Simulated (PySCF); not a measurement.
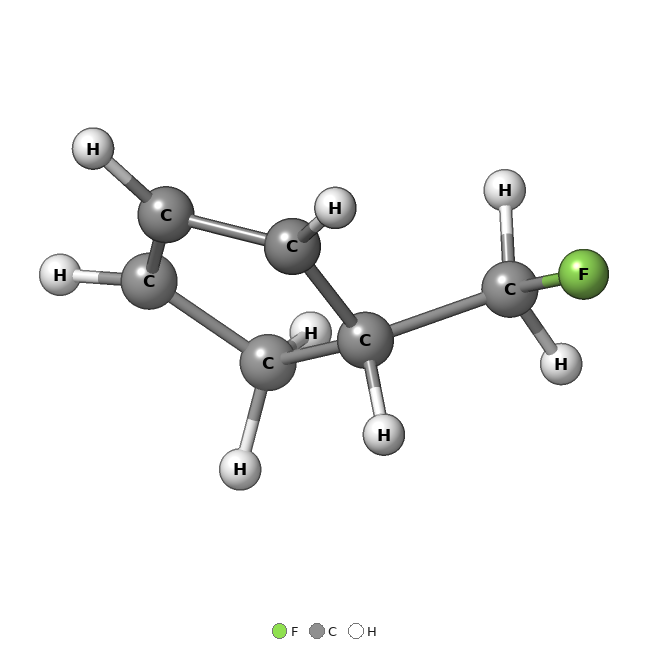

Charge +1, singlet. Geometry: an end point of a reaction path computed with GFN2-xTB. Level of theory: PBE0/pcSseg-1, gas phase (PySCF 2.14.0).

Computed properties:

The species is C₆H₈F⁺ (`FC[C@H]1C=C[CH+]C1`).
- HOMO energy (Kohn–Sham orbital): −14.14 eV
- LUMO energy (Kohn–Sham orbital): −8.93 eV
- HOMO–LUMO gap: 5.20 eV

Time and hardware: the PBE0/pcSseg-1 NMR shielding run behind this (15 atoms in its input) took 13 s on one thread of Arm Neoverse V2, with a peak memory of 0.76 GiB. The host was shared with other jobs.
